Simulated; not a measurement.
# Geometry relaxation of C2H8BClO

The run: geometry relaxation of C2H8BClO. Method and program: RKS r2SCAN-D4/def2-SVP.

The input holds or restrains some coordinates. It belongs to a series of runs on one base structure; here: pulled along the bonds that form and break, towards end A. Figures and captions count atoms from 1; the log counts them from 0 in places.

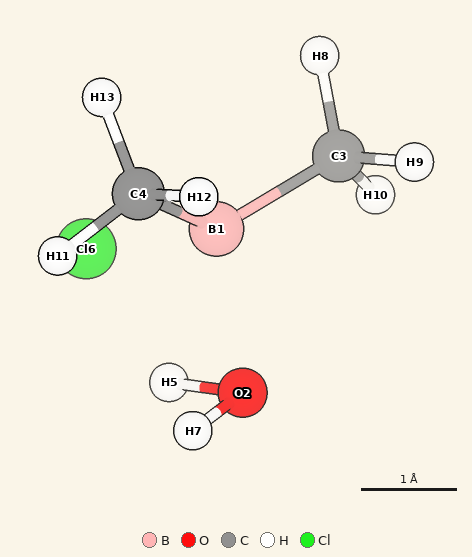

The starting structure (ball-and-stick view, seen at a tilt; atoms are numbered from 1 in the order of the input).

Results in brief:

- outcome: converged under the restraints of the input
- total energy: −17441.3783 eV
- mean-field energy: −17441.3145 eV
- largest force (length of the vector) at the end, held atoms and coordinates included: 1.829 eV/Å
- hardware: 4 threads of Arm Neoverse N1, 16 GiB of memory available, shared host
- wall time: 38 s (CPU time 2.3 min)
- peak memory: 0.18 GiB

Input file:
```yaml
crystal:
  periodic: [false, false, false]
  atoms:
    - { symbol: B, position_ang: [0.0574, 0.0508, -0.104] }
    - { symbol: O, position_ang: [0.4467, 1.3615, 0.9854] }
    - { symbol: C, position_ang: [-1.2154, 0.4301, -0.9543] }
    - { symbol: C, position_ang: [0.2834, -1.3479, 0.5963] }
    - { symbol: H, position_ang: [1.3874, 1.5392, 0.1513] }
    - { symbol: Cl, position_ang: [1.834, 0.5696, -1.2404] }
    - { symbol: H, position_ang: [0.8538, 0.9653, 1.7581] }
    - { symbol: H, position_ang: [-1.3641, -0.2566, -1.7844] }
    - { symbol: H, position_ang: [-2.1155, 0.3907, -0.3442] }
    - { symbol: H, position_ang: [-1.1486, 1.4335, -1.3649] }
    - { symbol: H, position_ang: [1.2189, -1.415, 1.1481] }
    - { symbol: H, position_ang: [-0.5269, -1.5709, 1.2912] }
    - { symbol: H, position_ang: [0.2888, -2.1501, -0.1384] }
basis:
  gaussian: { orbitals: def2-SVP }
hamiltonian:
  xc: r2scan
  dispersion: d4
relax:
  f_tol: 0.15
  max_steps: 25
  restrain:
    - { distance: [0, 5], at: 3.16, k: 30.0 }
    - { distance: [4, 1], at: 2.27, k: 30.0 }
    - { distance: [0, 1], at: 1.5, k: 30.0 }
    - { distance: [4, 5], at: 1.33, k: 30.0 }
```

Command:
```bash
dft run input.yaml --threads 4 --pin off --max-ram 5120MiB --backend cpu --events-out ev --progress --plain --runs-dir out
```

Log:
```
The last accepted step is kept in [file] (removed where the run ends without a failure and the disk answers)
Engine: dft, aarch64-unknown-linux-gnu
Functional definition: r2SCAN
  parameter k0 = 0.174
  parameter k1 = 0.065
  parameter a1 = 4.9479
  exchange = r2scan_x(k0 = k0, k1 = k1, a1 = a1)
  correlation = r2scan_c
1272 factors; their error is unknown
mean field evaluation 1: about -17428.4860 eV, gradient 7.3e1 eV
mean field evaluation 2: about -17414.9448 eV, gradient 1.0e2 eV
mean field evaluation 4: about -17440.4157 eV, gradient 4.4e0 eV
mean field evaluation 8: about -17440.4628 eV, gradient 1.5e-1 eV
mean field evaluation 16: about -17440.4152 eV, gradient 1.8e-4 eV
mean field -17440.41521134 eV, -640.9234374788 hartree, gradient 5.1e-5 eV, S^2 0.000000; 0 other end points of the search recorded, 0 dependent functions left out
the calculation of the forces begins
reference -17440.41522088 eV, -640.9234378294 hartree; 25, 25 occupied and 89, 89 virtual orbitals, 1272 factors
relax step   1: F+E_penalty+E_count = -17440.48164700 eV  Δ(F+E_penalty+E_count) = +0.000e0 eV  max|allowed force component| = 3.105e0 eV/Å  E_restraint = 33.27558468 eV  max|allowed force component, restraints' pulls added| = 2.847e1 eV/Å  Δτ_max = 0.0000 Å  (29 SCF iters, accepted)
  distance B 0 - Cl 5 = 2.1718 Å
  distance H 4 - O 1 = 1.2697 Å
  distance B 0 - O 1 = 1.7482 Å
  distance H 4 - Cl 5 = 1.7540 Å
these checks for a lower state are left out or cut short: starts, cluster_reference, orbital_swaps, neighbouring_geometries, increment
1272 factors; their error is unknown
mean field -17440.16834120 eV, -640.9143651685 hartree, gradient 2.1e-5 eV, S^2 0.000000; 0 other end points of the search recorded, 0 dependent functions left out
[... from here on the field's lines of each further geometry are left out, up to the last ...]
relax step   2: F+E_penalty+E_count = -17440.23437305 eV  Δ(F+E_penalty+E_count) = +2.473e-1 eV  max|allowed force component| = 2.619e0 eV/Å  E_restraint = 15.58099170 eV  max|allowed force component, restraints' pulls added| = 2.125e1 eV/Å  Δτ_max = 0.1949 Å  (35 SCF iters, accepted)
relax step   3: F+E_penalty+E_count = -17440.64829222 eV  Δ(F+E_penalty+E_count) = -4.139e-1 eV  max|allowed force component| = 2.450e0 eV/Å  E_restraint = 4.98848307 eV  max|allowed force component, restraints' pulls added| = 1.193e1 eV/Å  Δτ_max = 0.1950 Å  (35 SCF iters, accepted)
relax step   4: F+E_penalty+E_count = -17441.05706918 eV  Δ(F+E_penalty+E_count) = -4.088e-1 eV  max|allowed force component| = 1.884e0 eV/Å  E_restraint = 0.34011223 eV  max|allowed force component, restraints' pulls added| = 3.344e0 eV/Å  Δτ_max = 0.1948 Å  (34 SCF iters, accepted)
relax step   5: F+E_penalty+E_count = -17441.29738041 eV  Δ(F+E_penalty+E_count) = -2.403e-1 eV  max|allowed force component| = 1.333e0 eV/Å  E_restraint = 0.05896911 eV  max|allowed force component, restraints' pulls added| = 9.103e-1 eV/Å  Δτ_max = 0.1945 Å  (29 SCF iters, accepted)
relax step   6: F+E_penalty+E_count = -17441.26820519 eV  Δ(F+E_penalty+E_count) = +2.918e-2 eV  max|allowed force component| = 2.871e0 eV/Å  E_restraint = 0.05410098 eV  max|allowed force component, restraints' pulls added| = 2.222e0 eV/Å  Δτ_max = 0.1939 Å  (35 SCF iters, rejected (line search))
relax step   7: F+E_penalty+E_count = -17441.34157634 eV  Δ(F+E_penalty+E_count) = -4.420e-2 eV  max|allowed force component| = 1.585e0 eV/Å  E_restraint = 0.04819718 eV  max|allowed force component, restraints' pulls added| = 6.074e-1 eV/Å  Δτ_max = 0.0944 Å  (28 SCF iters, accepted)
relax step   8: F+E_penalty+E_count = -17441.37253191 eV  Δ(F+E_penalty+E_count) = -3.096e-2 eV  max|allowed force component| = 1.317e0 eV/Å  E_restraint = 0.05968961 eV  max|allowed force component, restraints' pulls added| = 1.562e-1 eV/Å  Δτ_max = 0.1000 Å  (30 SCF iters, accepted)
the calculation of the forces begins
reference -17441.31450355 eV, -640.9564858579 hartree; 25, 25 occupied and 89, 89 virtual orbitals, 1272 factors
relax step   9: F+E_penalty+E_count = -17441.37827301 eV  Δ(F+E_penalty+E_count) = -5.741e-3 eV  max|allowed force component| = 1.371e0 eV/Å  E_restraint = 0.06003034 eV  max|allowed force component, restraints' pulls added| = 1.370e-1 eV/Å  Δτ_max = 0.0892 Å  (29 SCF iters, accepted)
  distance B 0 - Cl 5 = 3.1666 Å
  distance H 4 - O 1 = 2.2631 Å
  distance B 0 - O 1 = 1.4401 Å
  distance H 4 - Cl 5 = 1.3122 Å
1272 factors; their error is unknown
mean field evaluation 96: about -17441.3145 eV, gradient 4.0e-5 eV
```

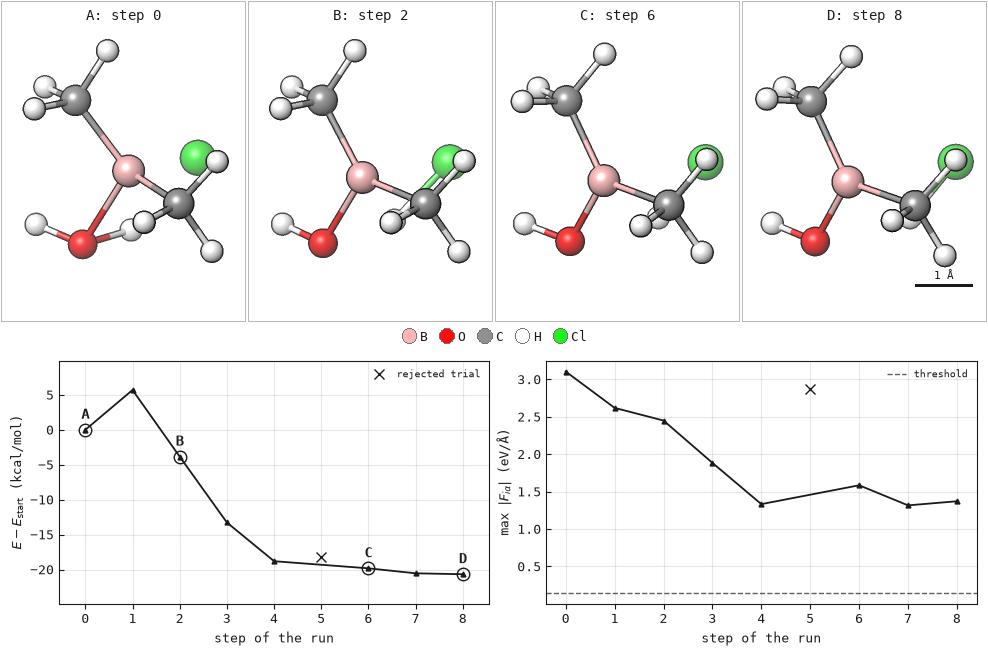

Frames of the restrained relaxation (ball-and-stick view, seen at a tilt) above the curves, on which the letters mark them (the first geometry is step 0 here and step 1 in the log).

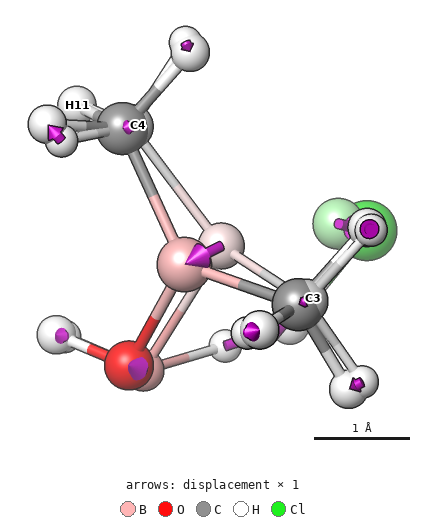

Start (faint) and end (solid) with the displacements as pink arrows, at true length (ball-and-stick view, seen at a tilt). The two geometries are laid on each other by the best rigid fit. After 8 geometry steps the energy has fallen by 20.7 kcal/mol. Largest force component: 3.1 eV/Å at the start, 1.4 eV/Å at the end. The line search rejected the trial step at point 5 (counted from 0) and went back. The largest move after the best rigid fit is that of H5, 0.76 Å. By element the largest moves are H 0.76 Å, Cl 0.57 Å, B 0.50 Å, O 0.33 Å, C 0.12 Å. Distances before and after: O2–H5 1.270 → 2.263 Å, H5–Cl6 1.754 → 1.312 Å, B1–O2 1.748 → 1.440 Å, C3–H9 1.088 → 1.106 Å. New bonds form: H5–Cl6 (1.75 → 1.31 Å). Among the angles that change: O2–B1–C4 110.8° → 119.5°, O2–B1–C3 109.6° → 115.3°, B1–O2–H7 106.7° → 110.6°. (Atoms are counted from 1 in the order of the input.)

```
mean field -17441.31449379 eV, -640.9564854993 hartree, gradient 1.1e-5 eV, S^2 0.000000; 1 other end points of the search recorded, 0 dependent functions left out
the calculation of the forces begins
reference -17441.31450355 eV, -640.9564858579 hartree; 25, 25 occupied and 89, 89 virtual orbitals, 1272 factors
Total energy: -17441.37828277 eV, -640.9588297009 hartree
Atom 0 at    -0.241380     0.091473     0.293777 Å, force     0.445882     1.337798     0.988642 eV/Å
Atom 1 at     0.180514     1.202605     1.106898 Å, force    -0.403223    -1.371494    -1.140468 eV/Å
Atom 2 at    -1.223945     0.449852    -0.875419 Å, force     0.041270     0.028780     0.030759 eV/Å
Atom 3 at     0.200836    -1.366869     0.686578 Å, force     0.010054    -0.012994     0.051138 eV/Å
Atom 4 at     1.710513     1.534295    -0.527284 Å, force     0.143015    -0.319064    -0.324761 eV/Å
Atom 5 at     2.277040     0.829605    -1.478198 Å, force    -0.167889     0.332099     0.366279 eV/Å
Atom 6 at     0.736151     0.897360     1.837399 Å, force    -0.022904    -0.005479     0.005158 eV/Å
Atom 7 at    -1.128274    -0.224445    -1.740211 Å, force     0.005206     0.011873     0.013125 eV/Å
Atom 8 at    -2.259261     0.338828    -0.501168 Å, force     0.000085    -0.010346     0.007381 eV/Å
Atom 9 at    -1.120382     1.492806    -1.214754 Å, force    -0.014961    -0.028684     0.021521 eV/Å
Atom 10 at     1.185960    -1.409896     1.183384 Å, force    -0.052616     0.002193    -0.000644 eV/Å
Atom 11 at    -0.538089    -1.779841     1.400475 Å, force     0.016966     0.010494    -0.008904 eV/Å
Atom 12 at     0.220216    -2.055573    -0.171675 Å, force    -0.000886     0.024825    -0.009224 eV/Å
Dipole moment:    -0.026635    -0.129232     0.341626 e Å
```

Trajectory as extended XYZ (Å, eV, eV/Å), 9 frames, from step=1 to step=9:
```
13
Properties=species:S:1:pos:R:3:forces:R:3 step=1 energy=-17440.48165
B     0.0574    0.0508   -0.1040    0.3696   0.7701   0.4789
O     0.4467    1.3615    0.9854    1.1502  -0.3098  -3.1047
C    -1.2154    0.4301   -0.9543    0.6998   0.0671   0.3231
C     0.2834   -1.3479    0.5963    0.0701   0.6610  -0.1840
H     1.3874    1.5392    0.1513   -1.7700  -0.8447   1.3363
Cl    1.8340    0.5696   -1.2404   -0.6020   0.2187   0.7386
H     0.8538    0.9653    1.7581    0.3819  -0.2447   0.4429
H    -1.3641   -0.2566   -1.7844    0.0193  -0.3509  -0.3524
H    -2.1155    0.3907   -0.3442   -0.3899  -0.0650   0.3976
H    -1.1486    1.4335   -1.3649    0.0293   0.4725  -0.2060
H     1.2189   -1.4150    1.1481    0.4446  -0.0381   0.2210
H    -0.5269   -1.5709    1.2912   -0.4033  -0.0232   0.2854
H     0.2888   -2.1501   -0.1384    0.0004  -0.3131  -0.3767
13
Properties=species:S:1:pos:R:3:forces:R:3 step=2 energy=-17440.23437
B    -0.0707    0.0500    0.0197    0.8517   1.8971   1.5695
O     0.3405    1.3081    1.0288    0.1193  -1.4454  -2.6193
C    -1.2227    0.4320   -0.9522    0.4978  -0.0244   0.0038
C     0.2800   -1.3516    0.6030    0.1001   0.1998  -0.3151
H     1.5019    1.5091   -0.0035   -0.4401  -1.4573  -1.0379
Cl    1.9689    0.6638   -1.2721   -0.4748   1.2315   1.6475
H     0.8537    0.9601    1.7673    0.0527  -0.2405   0.1994
H    -1.3620   -0.2600   -1.7860    0.0661  -0.2764  -0.1151
H    -2.1231    0.3911   -0.3431   -0.6140   0.0302   0.2890
H    -1.1474    1.4376   -1.3656    0.0656   0.3505   0.0017
H     1.2226   -1.4141    1.1499    0.2484   0.1058   0.1866
H    -0.5303   -1.5755    1.2961   -0.3936  -0.2472   0.4512
H     0.2885   -2.1505   -0.1424   -0.0790  -0.1237  -0.2613
13
Properties=species:S:1:pos:R:3:forces:R:3 step=3 energy=-17440.64829
B    -0.1758    0.0571    0.1347    1.4631   2.4500   1.6333
O     0.2220    1.2517    1.0824   -0.2951  -2.1698  -1.9952
C    -1.2204    0.4318   -0.9511    0.1022  -0.0734   0.2112
C     0.2795   -1.3519    0.6020   -0.1351  -0.0005  -0.0982
H     1.6254    1.4868   -0.1528    0.3174  -1.3349  -1.7866
Cl    2.0736    0.7401   -1.2961   -0.3298   1.3729   1.6801
H     0.8522    0.9570    1.7670   -0.4622  -0.1208  -0.2427
H    -1.3601   -0.2631   -1.7857    0.1553  -0.2642   0.0446
H    -2.1291    0.3922   -0.3426   -0.6828   0.1137   0.0415
H    -1.1459    1.4404   -1.3639    0.0982   0.2717   0.1342
H     1.2239   -1.4117    1.1513    0.1301   0.1797   0.1736
H    -0.5324   -1.5796    1.3004   -0.2403  -0.4396   0.4723
H     0.2871   -2.1506   -0.1458   -0.1211   0.0151  -0.2680
13
Properties=species:S:1:pos:R:3:forces:R:3 step=4 energy=-17441.05707
B    -0.2639    0.0714    0.2511    1.8843   1.7205   0.2319
O     0.1128    1.1807    1.1300   -0.6594  -1.2881  -1.6542
C    -1.2218    0.4308   -0.9353   -0.3033  -0.0590   0.5414
C     0.2710   -1.3521    0.6064   -0.3696  -0.0073   0.2478
H     1.7527    1.4683   -0.2990   -0.0322  -0.2069  -0.3529
Cl    2.2090    0.8256   -1.3423    0.1015   0.2756   0.2260
H     0.8201    0.9519    1.7436   -0.1687  -0.3112   0.2149
H    -1.3499   -0.2702   -1.7733    0.2452  -0.1929   0.2489
H    -2.1548    0.3987   -0.3477   -0.6346   0.1679  -0.2289
H    -1.1417    1.4434   -1.3514    0.1089   0.1176   0.2379
H     1.2213   -1.4039    1.1554    0.0010   0.1659   0.1254
H    -0.5353   -1.6016    1.3168   -0.0314  -0.5765   0.3821
H     0.2804   -2.1429   -0.1544   -0.1418   0.1943  -0.2205
13
Properties=species:S:1:pos:R:3:forces:R:3 step=5 energy=-17441.29738
B    -0.1958    0.0845    0.2064   -0.0583   1.1801   1.3240
O     0.1031    1.1770    1.0968    0.6866  -1.3331  -0.6761
C    -1.2534    0.4296   -0.8978   -0.0284  -0.0202   0.0200
C     0.2447   -1.3602    0.6299   -0.0206   0.0166   0.0699
H     1.7790    1.4743   -0.3953    0.1806  -0.2618  -0.4676
Cl    2.3752    0.8951   -1.4159   -0.2494   0.3080   0.5076
H     0.7316    0.9113    1.8112   -0.7470   0.1364  -0.6875
H    -1.3314   -0.2891   -1.7276    0.0606  -0.0235   0.0787
H    -2.2232    0.4142   -0.3557    0.0513   0.0186  -0.1397
H    -1.1460    1.4423   -1.3131    0.0119   0.0454   0.0485
H     1.2022   -1.4022    1.1716    0.0394  -0.0034   0.0342
H    -0.5440   -1.6574    1.3539    0.1062  -0.1207  -0.0534
H     0.2580   -2.1192   -0.1647   -0.0329   0.0574  -0.0585
13
Properties=species:S:1:pos:R:3:forces:R:3 step=6 energy=-17441.26821 accepted=F
B    -0.2402    0.0672    0.2599    0.6709   1.6288   0.8152
O     0.1923    1.1904    1.0630   -1.7573  -0.8077  -2.8712
C    -1.2565    0.4344   -0.8760   -0.1340  -0.0757   0.0903
C     0.2281   -1.3802    0.6544   -0.2626  -0.0169   0.2877
H     1.7984    1.6402   -0.4936    0.4343  -0.8619  -0.7918
Cl    2.3662    0.8318   -1.4000   -0.4823   0.8299   0.8191
H     0.6416    0.8797    1.8123    1.2802  -0.6876   1.8571
H    -1.2907   -0.2943   -1.7006   -0.0129   0.0289   0.0326
H    -2.2647    0.4462   -0.4034    0.1593  -0.0182  -0.1309
H    -1.0990    1.4447   -1.2869    0.0180  -0.0374   0.0496
H     1.2049   -1.4123    1.1658   -0.0228   0.0248  -0.0378
H    -0.5240   -1.7517    1.3873    0.1432  -0.0763  -0.1445
H     0.2434   -2.0958   -0.1825   -0.0343   0.0692   0.0245
13
Properties=species:S:1:pos:R:3:forces:R:3 step=7 energy=-17441.34158
B    -0.2262    0.0819    0.2404    0.4214   1.4547   1.0235
O     0.1627    1.2000    1.0684   -0.1547  -1.5850  -0.7460
C    -1.2566    0.4329   -0.8860   -0.0635  -0.0379   0.0426
C     0.2344   -1.3631    0.6480   -0.1617  -0.0297   0.1662
H     1.8071    1.5493   -0.4452    0.2349  -0.4970  -0.5780
Cl    2.3550    0.8497   -1.4268   -0.2964   0.4957   0.6147
H     0.6672    0.8788    1.8406   -0.1769   0.1883  -0.3963
H    -1.2994   -0.2928   -1.7124    0.0250   0.0145   0.0387
H    -2.2517    0.4250   -0.3926    0.0701  -0.0023  -0.0971
H    -1.1249    1.4461   -1.2956    0.0164  -0.0013   0.0301
H     1.2056   -1.3962    1.1686   -0.0022   0.0132  -0.0101
H    -0.5279   -1.7237    1.3726    0.1097  -0.0714  -0.0892
H     0.2548   -2.0877   -0.1802   -0.0222   0.0580   0.0009
13
Properties=species:S:1:pos:R:3:forces:R:3 step=8 energy=-17441.37253
B    -0.2368    0.0816    0.2712    0.3741   1.2932   1.2001
O     0.1801    1.1985    1.0783   -0.3629  -1.3166  -1.1294
C    -1.2390    0.4351   -0.8799   -0.0391   0.0439  -0.0127
C     0.1959   -1.3770    0.6845    0.0484  -0.0766  -0.1120
H     1.7508    1.6080   -0.5026    0.1364  -0.3696  -0.3165
Cl    2.3275    0.8548   -1.4092   -0.1729   0.3578   0.3363
H     0.7446    0.9069    1.8071   -0.0362  -0.0364   0.0053
H    -1.2039   -0.2666   -1.7263    0.0210   0.0006  -0.0064
H    -2.2671    0.3815   -0.4686    0.0729  -0.0225   0.0063
H    -1.1109    1.4634   -1.2533    0.0029  -0.0208   0.0072
H     1.1946   -1.4307    1.1535   -0.0614   0.0353  -0.0094
H    -0.5244   -1.7864    1.4205    0.0112   0.0701  -0.0541
H     0.1886   -2.0688   -0.1755    0.0057   0.0415   0.0853
13
Properties=species:S:1:pos:R:3:forces:R:3 step=9 energy=-17441.37827
B    -0.2414    0.0915    0.2938    0.4459   1.3378   0.9886
O     0.1805    1.2026    1.1069   -0.4032  -1.3715  -1.1405
C    -1.2239    0.4499   -0.8754    0.0413   0.0288   0.0308
C     0.2008   -1.3669    0.6866    0.0101  -0.0130   0.0511
H     1.7105    1.5343   -0.5273    0.1430  -0.3191  -0.3248
Cl    2.2770    0.8296   -1.4782   -0.1679   0.3321   0.3663
H     0.7362    0.8974    1.8374   -0.0229  -0.0055   0.0052
H    -1.1283   -0.2244   -1.7402    0.0052   0.0119   0.0131
H    -2.2593    0.3388   -0.5012    0.0001  -0.0103   0.0074
H    -1.1204    1.4928   -1.2148   -0.0150  -0.0287   0.0215
H     1.1860   -1.4099    1.1834   -0.0526   0.0022  -0.0006
H    -0.5381   -1.7798    1.4005    0.0170   0.0105  -0.0089
H     0.2202   -2.0556   -0.1717   -0.0009   0.0248  -0.0092
```
